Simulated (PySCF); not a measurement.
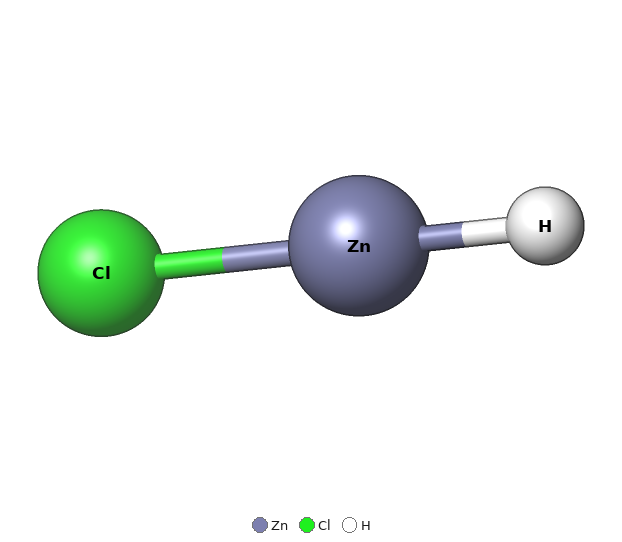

The picture shows a molecular structure as a ball-and-stick model. Every bond is drawn as one stick, whatever its order.

Computed geometry: PBE0-D4/def2-TZVP optimisation. No frequency run is at hand to confirm it as a minimum.

Describe the molecule.

It has 3 atoms: 1 chlorine, 1 hydrogen and 1 zinc (ClHZn). The point group is C∞v. All atoms lie on one line. Coordination: 1 Zn linear.

The PBE0-D4/def2-TZVP relaxation behind this (3 atoms in its input) took 22 s (wall time) on 4 threads of Arm Neoverse V1. The host was shared with other jobs.
